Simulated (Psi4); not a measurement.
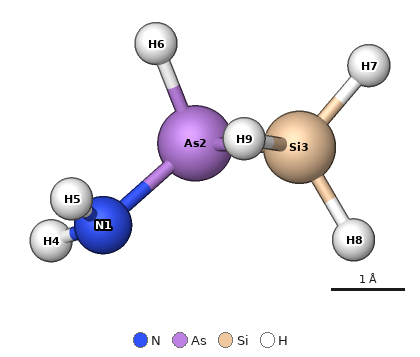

Figure 1. The input geometry (ball-and-stick view, seen at a tilt; atoms are numbered from 1 in the order of the input).

**Single-point calculation, with input and output: SiAsNH₆**

SiAsNH₆, computed with B3LYP/cc-pVTZ, RKS (Psi4 1.11).

The geometry comes from this level: PBE0-D4/def2-TZVP.

Input (input.inp)
```
memory 1600 mb

molecule system {
  N     -2.08077744     1.35871308    -2.16487025
  As     1.38913767     0.82788902    -1.86875016
  Si     1.05314437    -2.01199140     1.56582707
  H     -2.46363595     2.44039232    -3.69309177
  H     -2.88239926     2.16241360    -0.62795599
  H      2.16203566     3.00957783    -0.11300562
  H      3.57063751    -2.25633299     2.79282624
  H      0.23413707    -4.52268153     0.61737352
  H     -0.81484990    -1.09547423     3.45933264
  units au
  symmetry c1
}

set {
  basis cc-pVTZ
  puream true
  scf_type df
  dft_radial_points 99
  dft_spherical_points 590
  df_basis_scf def2-universal-jkfit
}

E = energy("b3lyp")
```

Launched with:
```bash
psi4 -i input.inp -o input.out -n 1
```

Output
```
Psi4 1.11 release

   => Loading Basis Set <=

    Name: CC-PVTZ
    Role: ORBITAL
    Keyword: BASIS

         ---------------------------------------------------------
                                   SCF
                              RKS Reference
                        1 Threads,   1525 MiB Core
         ---------------------------------------------------------

  ==> Geometry <==

    Molecular point group: c1
    Full point group: C1

    Geometry (in Bohr), charge = 0, multiplicity = 1:

       Center              X                  Y                   Z               Mass
    ------------   -----------------  -----------------  -----------------  -----------------
         N           -2.928345646163     1.159447332781    -1.155805732559    14.003074004430
         AS           0.541569463837     0.628623272781    -0.859685642559    74.921594570000
         SI           0.205576163837    -2.211257147219     2.574891587441    27.976926534650
         H           -3.311204156163     2.241126572781    -2.684027252559     1.007825032230
         H           -3.729967466163     1.963147852781     0.381108527441     1.007825032230
         H            1.314467453837     2.810312082781     0.896058897441     1.007825032230
         H            2.723069303837    -2.455598737219     3.801890757441     1.007825032230
         H           -0.613431136163    -4.721947277219     1.626438037441     1.007825032230
         H           -1.662418106163    -1.294739977219     4.468397157441     1.007825032230

  Running in c1 symmetry.

  Rotational constants: A =      0.31340  B =      0.11004  C =      0.08634 [cm^-1]
  Rotational constants: A =   9395.39943  B =   3299.04820  C =   2588.33755 [MHz]
  Nuclear repulsion =  263.492757302630423

  Charge       = 0
  Multiplicity = 1
  Electrons    = 60
  Nalpha       = 30
  Nbeta        = 30

  ==> Algorithm <==

  SCF Algorithm Type is DF.
  DIIS enabled.
  MOM disabled.
  Fractional occupation disabled.
  Guess Type is SAD.
  Energy threshold   = 1.00e-06
  Density threshold  = 1.00e-06
  Integral threshold = 1.00e-12

  ==> Primary Basis <==

  Basis Set: CC-PVTZ
    Blend: CC-PVTZ
    Number of shells: 73
    Number of basis functions: 191
    Number of Cartesian functions: 213
    Spherical Harmonics?: true
    Max angular momentum: 3

  ==> DFT Potential <==

   => LibXC <=

    Version 7.1.2

   => Composite Functional: B3LYP <=

    B3LYP Hyb-GGA Exchange-Correlation Functional

    Deriv               =              1
    GGA                 =           TRUE
    Meta                =          FALSE

    Exchange Hybrid     =           TRUE
    MP2 Hybrid          =          FALSE

   => Exchange Functionals <=

    0.0800   Slater exchange
    0.7200         Becke 88

   => Exact (HF) Exchange <=

    0.2000               HF

   => Correlation Functionals <=

    0.1900   Vosko, Wilk & Nusair (VWN5_RPA)
    0.8100   Lee, Yang & Parr

   => LibXC Density Thresholds  <==

    XC_HYB_GGA_XC_B3LYP:  1.00E-15

   => Molecular Quadrature <=

    Radial Scheme          =       TREUTLER
    Pruning Scheme         =           NONE
    Nuclear Scheme         =       TREUTLER

    Blocking Scheme        =         OCTREE
    BS radius alpha        =              1
    Pruning alpha          =              1
    Radial Points          =             99
    Spherical Points       =            590
    Total Points           =         498147
    Total Blocks           =           3533
    Max Points             =            256
    Max Functions          =            191
    Weights Tolerance      =       1.00E-15

   => Loading Basis Set <=

    Name: DEF2-UNIVERSAL-JKFIT
    Role: JKFIT
    Keyword: DF_BASIS_SCF

  ==> Integral Setup <==

  DFHelper Memory: AOs need 0.164 GiB; user supplied 0.164 GiB.
  SCF_SUBTYPE=INCORE selected. In-core MEM_DF algorithm will be used.
  Using in-core AOs.

  ==> MemDFJK: Density-Fitted J/K Matrices <==

    J tasked:                   Yes
    K tasked:                   Yes
    wK tasked:                   No
    Memory [MiB]:               167
    Algorithm:                 Core
    Schwarz Cutoff:           1E-12
    Mask sparsity (%):       3.3278
    Fitting Condition:        1E-10

   => Auxiliary Basis Set <=

  Basis Set: DEF2-UNIVERSAL-JKFIT
    Blend: DEF2-UNIVERSAL-JKFIT
    Number of shells: 159
    Number of basis functions: 579
    Number of Cartesian functions: 739
    Spherical Harmonics?: true
    Max angular momentum: 5

  Cached 33.3% of DFT collocation blocks in 0.691 [GiB].

  Minimum eigenvalue in the overlap matrix is 1.3195221746E-03.
  Reciprocal condition number of the overlap matrix is 2.1442586487E-04.
    Using symmetric orthogonalization.

  ==> Pre-Iterations <==

  SCF Guess: Superposition of Atomic Densities via on-the-fly atomic UHF (no occupation information).

   -------------------------
    Irrep   Nso     Nmo
   -------------------------
     A        191     191
   -------------------------
    Total     191     191
   -------------------------

  ==> Iterations <==

                           Total Energy        Delta E     RMS |[F,P]|

   @DF-RKS iter SAD: -2580.40973546895884   -2.58041e+03   0.00000e+00
   @DF-RKS iter   1: -2582.75319302428898   -2.34346e+00   1.10382e-02 ADIIS/DIIS
   @DF-RKS iter   2: -2582.04039322303333    7.12800e-01   1.46274e-02 ADIIS/DIIS
   @DF-RKS iter   3: -2583.83622815537592   -1.79583e+00   1.41510e-03 ADIIS/DIIS
   @DF-RKS iter   4: -2583.83381845315489    2.40970e-03   1.44908e-03 ADIIS/DIIS
   @DF-RKS iter   5: -2583.86804332197926   -3.42249e-02   1.57753e-04 ADIIS/DIIS
   @DF-RKS iter   6: -2583.86857497739129   -5.31655e-04   2.78736e-05 DIIS
   @DF-RKS iter   7: -2583.86859073415144   -1.57568e-05   8.51590e-06 DIIS
   @DF-RKS iter   8: -2583.86859252751947   -1.79337e-06   1.42149e-06 DIIS
   @DF-RKS iter   9: -2583.86859257313517   -4.56157e-08   2.73931e-07 DIIS
  Energy and wave function converged.

  ==> Post-Iterations <==

   Electrons on quadrature grid:
      Ntotal   =   59.9999995944 ; deviation = -4.056e-07

    Orbital Energies [Eh]
    ---------------------

    Doubly Occupied:

       1A   -425.864376     2A    -66.135133     3A    -53.846609
       4A    -48.134335     5A    -48.133696     6A    -48.132782
       7A    -14.311138     8A     -6.995322     9A     -5.280928
      10A     -5.053918    11A     -5.051480    12A     -5.048025
      13A     -3.639607    14A     -3.638905    15A     -3.638716
      16A     -1.644060    17A     -1.643245    18A     -1.640465
      19A     -1.638470    20A     -1.637377    21A     -0.857800
      22A     -0.620179    23A     -0.523534    24A     -0.488376
      25A     -0.412305    26A     -0.359582    27A     -0.351331
      28A     -0.325121    29A     -0.267941    30A     -0.253798

    Virtual:

      31A     -0.020118    32A      0.011236    33A      0.012770
      34A      0.040150    35A      0.053183    36A      0.060173
      37A      0.078981    38A      0.102713    39A      0.155605
      40A      0.167613    41A      0.183253    42A      0.196226
      43A      0.197972    44A      0.212425    45A      0.228093
      46A      0.242951    47A      0.270736    48A      0.314997
      49A      0.318119    50A      0.332416    51A      0.338119
      52A      0.367761    53A      0.396892    54A      0.404440
      55A      0.420164    56A      0.432655    57A      0.468532
      58A      0.490029    59A      0.508245    60A      0.530273
      61A      0.545945    62A      0.579927    63A      0.610120
      64A      0.625604    65A      0.656757    66A      0.667584
      67A      0.698546    68A      0.735322    69A      0.776557
      70A      0.805450    71A      0.813590    72A      0.836961
      73A      0.846100    74A      0.891140    75A      0.937601
      76A      0.959003    77A      0.972828    78A      0.986812
      79A      1.021003    80A      1.029591    81A      1.051651
      82A      1.070800    83A      1.078463    84A      1.091109
      85A      1.153881    86A      1.178229    87A      1.208565
      88A      1.224470    89A      1.261589    90A      1.284174
      91A      1.299712    92A      1.307907    93A      1.331583
      94A      1.354240    95A      1.373221    96A      1.403933
      97A      1.435696    98A      1.451801    99A      1.461804
     100A      1.490897   101A      1.507216   102A      1.521736
     103A      1.528297   104A      1.537937   105A      1.540266
     106A      1.584823   107A      1.611730   108A      1.631718
     109A      1.677772   110A      1.712699   111A      1.731517
     112A      1.759582   113A      1.829046   114A      1.849846
     115A      1.885414   116A      1.979592   117A      2.313704
     118A      2.319320   119A      2.405950   120A      2.448143
     121A      2.532055   122A      2.590934   123A      2.798997
     124A      2.827278   125A      2.893304   126A      2.998032
     127A      3.080629   128A      3.144251   129A      3.190542
     130A      3.198564   131A      3.202551   132A      3.213962
     133A      3.258350   134A      3.264767   135A      3.276867
     136A      3.308363   137A      3.346849   138A      3.364969
     139A      3.382142   140A      3.387054   141A      3.463695
     142A      3.491314   143A      3.532943   144A      3.540045
     145A      3.552040   146A      3.571225   147A      3.582894
     148A      3.619911   149A      3.625272   150A      3.656051
     151A      3.667853   152A      3.686317   153A      3.701891
     154A      3.777618   155A      3.849251   156A      3.861382
     157A      3.887520   158A      3.891123   159A      3.916680
     160A      3.932361   161A      3.942747   162A      3.979537
     163A      4.002254   164A      4.011994   165A      4.036087
     166A      4.065069   167A      4.076263   168A      4.127077
     169A      4.185890   170A      4.199409   171A      4.200456
     172A      4.250877   173A      4.333853   174A      4.372079
     175A      4.584239   176A      4.626783   177A      4.642114
     178A      4.758600   179A      4.807173   180A      4.875473
     181A      5.042519   182A      5.369694   183A      5.409294
     184A      5.539009   185A      5.565324   186A      5.668068
     187A      5.710629   188A      5.854431   189A      5.992012
     190A      6.788585   191A     11.736730

    Final Occupation by Irrep:
              A
    DOCC [    30 ]
    NA   [    30 ]
    NB   [    30 ]

  @DF-RKS Final Energy: -2583.86859257313517

   => Energetics <=

    Nuclear Repulsion Energy =            263.4927573026304231
    One-Electron Energy =               -4119.3178297535232559
    Two-Electron Energy =                1363.0750117422637686
    DFT Exchange-Correlation Energy =     -91.1185318645055560
    Empirical Dispersion Energy =           0.0000000000000000
    VV10 Nonlocal Energy =                  0.0000000000000000
    Total Energy =                      -2583.8685925731351745

Computation Completed

Properties will be evaluated at   0.000000,   0.000000,   0.000000 [a0]

Properties computed using the SCF density matrix

 Multipole Moments:

 ------------------------------------------------------------------------------------
     Multipole            Electronic (a.u.)      Nuclear  (a.u.)        Total (a.u.)
 ------------------------------------------------------------------------------------

 L = 1.  Multiply by 2.5417464519 to convert [e a0] to [Debye]
 Dipole X            :          4.8662256           -5.0280450           -0.1618194
 Dipole Y            :          4.0297100           -3.5546002            0.4751098
 Dipole Z            :         -7.9992823            8.0780820            0.0787997
 Magnitude           :                                                    0.5080593

 ------------------------------------------------------------------------------------

	total time  =         84 seconds =       1.40 minutes

    Psi4 run time: 0:01:24.65
```

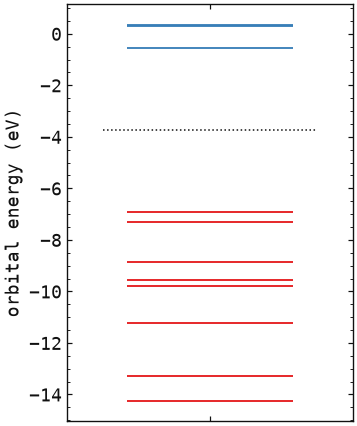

Figure 2. Orbital energies near the frontier; the dotted line parts filled from empty levels, and levels within 0.02 eV of each other stand side by side. Highest filled −6.91 eV, lowest empty −0.55 eV, 6.36 eV apart.

Results in brief

- outcome: converged
- total energy: −2583.868593 hartree
- basis functions: 191
- HOMO: −6.91 eV
- LUMO: −0.55 eV
- dipole moment: 1.29 D
- hardware: 1 thread of Intel Xeon @ 2.50GHz (Skylake/Cascade Lake), 12 GiB of memory available, shared host
- wall time: 87 s
- peak memory: 1.5 GiB
